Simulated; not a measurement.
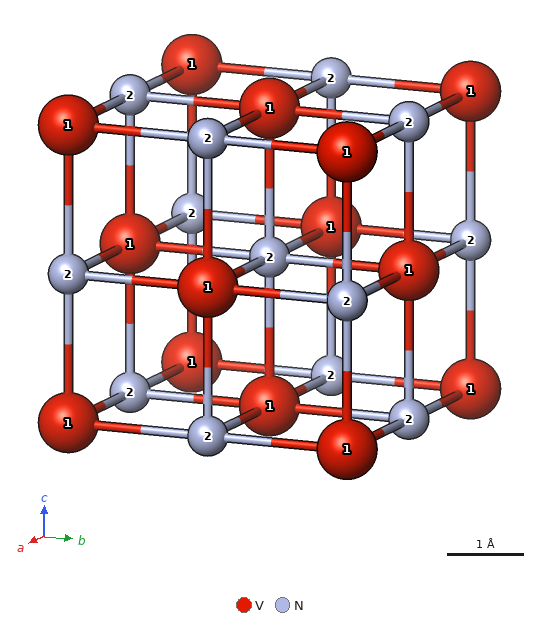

Figure 1. The structure as given in the input (ball-and-stick view of the cell 4 times as large as that of the calculation, set on its symmetry axes, seen slightly off an axis; atoms are numbered from 1 in the order of the input). Near neighbours in the crystal (not all of them lie inside the picture): V has 6 N at 2.01 Å; N has 6 V at 2.01 Å.

Single-point calculation of VN

The run: single-point calculation of VN (Fm-3m, 2 atoms in the cell). Method and program: DFT, PBE, PAW with the program's default frozen-core files, scalar-relativistic, no spin polarisation.

Its volume is 0.93 times that of the source entry. It belongs to a series of runs on one base structure; here: volume scaled by 0.93, to set the pressure. Figures and captions count atoms from 1; the log counts them from 0 in places.

Input
```yaml
crystal:
  lattice:
    - [0.0, 2.0098318541, 2.0098318541]
    - [2.0098318541, 0.0, 2.0098318541]
    - [2.0098318541, 2.0098318541, 0.0]
  atoms:
    - { symbol: V, position: [0.0, 0.0, 0.0] }
    - { symbol: "N", position: [0.5, 0.5, 0.5] }
kpoints:
  mp_grid: { grid: [16, 16, 16] }
scf:
  occupations: { method: fermi_dirac, width: 0.1 }
hamiltonian:
  xc: pbe
  pseudopotentials: { kind: paw }
output:
  forces: true
  stress: true
  eigenvalues: true
```

Machine: 1 thread of AMD EPYC (Zen 3), 32 GiB of memory available, shared host.

Launch command:
```bash
dft run input.yaml --threads 1 --pin off --max-ram 3584MiB --backend cpu --events-out ev --progress --plain --runs-dir out
```

The program's output
```
Engine: dft, x86_64-unknown-linux-gnu
Pseudopotentials: kind: paw
Pseudopotential: V, paw, valence charge 13, recommended cutoff 420 eV (normal), V.paw
Pseudopotential: N, paw, valence charge 5, recommended cutoff 420 eV (normal), N.paw
Functional definition: PBE
  parameter kappa = 0.804
  parameter beta = 0.06672455060314922
  exchange = pbe_x(kappa = kappa, mu = beta*pi^2/3)
  correlation = pbe_c(beta = beta)
Crystal: 2 atoms, lattice volume = 16.237 Å³
Basis set: ecut = 420 eV, 331 PW (Γ), exchange–correlation on 40×40×40 points (8 copies of the dense FFT grid, shifted against one another)
Bands: 13, of which v1, the nominal top of the filled ones, is band 9 counted from 1 (8 counted from 0)
Symmetry: 48 space group operations
Space group: Fm-3m (ITA 225), of the structure as read, at distance tolerance 2.5e-5 Å
k-points: 145 of 4096
Non-local potential: V, projectors of the file, l = 0: 3, l = 1: 2, l = 2: 3, l = 3: 1
Non-local potential: N, projectors of the file, l = 0: 2, l = 1: 2, l = 2: 1
PAW form: soft (Blöchl's): semilocal exchange-correlation on the pseudo side does not see the compensation charge
PAW one-centre angular grid: V, 590 points (default); XC on 64 Gauss nodes
PAW one-centre angular grid: N, 110 points (default); XC on 64 Gauss nodes
Initial density: superposition of atomic densities (neutral atoms: chi_scale 0, normalization atom), corrected by the library's trained network
Initial wavefunctions: pseudopotential atomic-orbital guess
Functional: x = pbe(κ = 0.804, μ = 0.2195149727645171), c = pbe(β = 0.06672455060314922)
SCF iter   1: F=—  HF=-3298.285528 eV  |F-HF|=—  |Δ(HF+E_count)|=         —  Δρ=3.44e-3  dr2=8.00e-4  ethr=1.77e-3  ⟨swp⟩=4.6  Hψ=20175  notcnv=0
automatic band count: the SCF goes on with 17 bands, as 13 were too few: the levels above may hold too much charge
preconditioner: auto → none  [metal: Δε(μ)=0.010 eV  Ē_g=15.601 eV  σ=0.100 eV  W_gap=0.02  n_scr=8 (ndim 8)  ℏωp=29.1 eV  f_vac=0.000  D(μ)=1.46/eV (n_scr^D=14)  sad-step TF]
SCF iter   2: F=—  HF=-3298.285722 eV  |F-HF|=—  |Δ(HF+E_count)|=   1.94e-4  Δρ=2.10e-3  dr2=3.89e-4  ethr=4.45e-6  ⟨swp⟩=1.0  Hψ=3625  notcnv=0
SCF iter   3: F=—  HF=-3298.285845 eV  |F-HF|=—  |Δ(HF+E_count)|=   1.23e-4  Δρ=2.37e-4  dr2=7.94e-6  ethr=2.16e-6  ⟨swp⟩=1.1  Hψ=2403  notcnv=0
SCF iter   4: F=—  HF=-3298.285853 eV  |F-HF|=—  |Δ(HF+E_count)|=   8.36e-6  Δρ=9.07e-5  dr2=8.03e-7  ethr=4.41e-8  ⟨swp⟩=2.3  Hψ=3436  notcnv=0
iter 5 did not close the SCF: its close was put off for the readings that it lacked (scf_convergence_deferred on its scf_iter line)
SCF iter   5: F=-3298.285853 eV  HF=-3298.285853 eV  |F-HF|=8.52e-9  |Δ(HF+E_count)|=   3.90e-7  Δρ=1.26e-5  dr2=1.30e-8  ethr=4.46e-9  ⟨swp⟩=2.0  Hψ=3342  notcnv=0
SCF iter   6: F=-3298.285853 eV  HF=-3298.285853 eV  |F-HF|=1.68e-11  |Δ(HF+E_count)|=   2.15e-9  Δρ=1.12e-6  dr2=8.50e-11  ethr=7.24e-11  ⟨swp⟩=3.9  Hψ=8425  notcnv=0
SCF 1 converged in 6 iterations: F = -3298.285853 eV  dr2 = 8.50e-11
  greatest PAW one-centre occupation: 1.000 electrons in one spin orbital (limit 2), on the V atom at site 0 (counted from 0), in its partial waves of l = 0
SCF converged after 6 iterations
Free energy (F): -3298.285853 eV
Harris-Foulkes:  -3298.285853 eV  (|F-HF|=1.68e-11)
Internal energy: -3298.237048 eV  (E = F + TS)
E sigma→0 (E₀):  -3298.261451 eV
Entropy (-TS):   -0.048805 eV (-24.402 meV/atom)
Fermi energy:    20.149948 eV
--- Per-component energies (eV) ---
  E_band       = -76.587223
  E_kinetic    = 474.554237
  E_local      = -895.370088  (includes V_loc(G=0)·N_el)
  E_nonlocal   = -1.028038
  E_hartree    = 403.723401
  E_xc         = -193.051537
  E_vxc        = -245.287870  (∫ρ·V_xc dr)
  E_paw        = -1240.158997  (= ΣΔE_a)
  E_vpaw       = -216.902350  (= ΣTr[D̂ρ^β])
  E_aug_tail   = 0.000353  (compensation charges beyond the density's cutoff)
  E_ewald      = -1846.906380
  E_smearing   = -0.048805  (= −TS)
  E_closure    = 0.000000  (closes the sum)
  Σ components = -3298.285853   (vs F -3298.285853, Δ=0.00e0)
--- Forces (eV/Å), atoms counted from 1 ---
  atom   1  V     -0.00000000     0.00000000    -0.00000000
  atom   2  N      0.00000000    -0.00000000    -0.00000000
  max |Σ_I F_I| component: 5.52e-30 eV/Å
--- Stress (GPa, compression-positive) ---
       26.543656       0.000000      -0.000000
       -0.000000      26.543656       0.000000
       -0.000000       0.000000      26.543656
  P = ⅓ Tr σ = 26.5437 GPa (265.437 kbar)
--- Band table (eV; the first three rows and the last of 145) ---
  k-point 0: bands = ["-45.2654", "-18.8516", "-18.8516", "-18.8516", "1.5770", "17.7526", "17.7526", "17.7526", "18.4324", "18.4324", "18.4324", "19.6345", "19.6345", "26.9749", "34.3474", "40.8039", "40.8039"]
  k-point 1: bands = ["-45.2615", "-18.8776", "-18.8538", "-18.8538", "1.6666", "17.1003", "17.2247", "17.2247", "18.5858", "18.5858", "18.8598", "20.1445", "20.1445", "27.1804", "34.3624", "40.7144", "40.7144"]
  k-point 2: bands = ["-45.2503", "-18.9512", "-18.8601", "-18.8601", "1.9279", "16.0258", "16.3762", "16.3762", "18.8318", "18.8318", "19.3403", "21.1408", "21.1408", "27.7075", "34.3019", "40.3855", "40.3855"]
  k-point 144: bands = ["-45.1279", "-19.2364", "-19.2364", "-19.0812", "3.9710", "13.5342", "13.5342", "13.7295", "20.2993", "20.2993", "21.5386", "22.6880", "23.3573", "32.9891", "32.9891", "34.3974", "38.2048"]
```

Key numbers

| quantity | value |
| --- | --- |
| outcome | converged |
| space group (tolerance 0.01 Å) | Fm-3m (225) |
| electrons treated | 18 |
| free energy | −3298.2859 eV |
| Fermi energy | 20.150 eV |
| pressure | 26.54 GPa |
| largest force (length of the vector) | under 0.001 eV/Å |
| wall time | 4.7 s |
| peak memory | 0.38 GiB |

The run has no spin polarisation, so a magnetic state may lie lower. The cell is under a pressure of 27 GPa at this level, so it is not at its equilibrium volume.
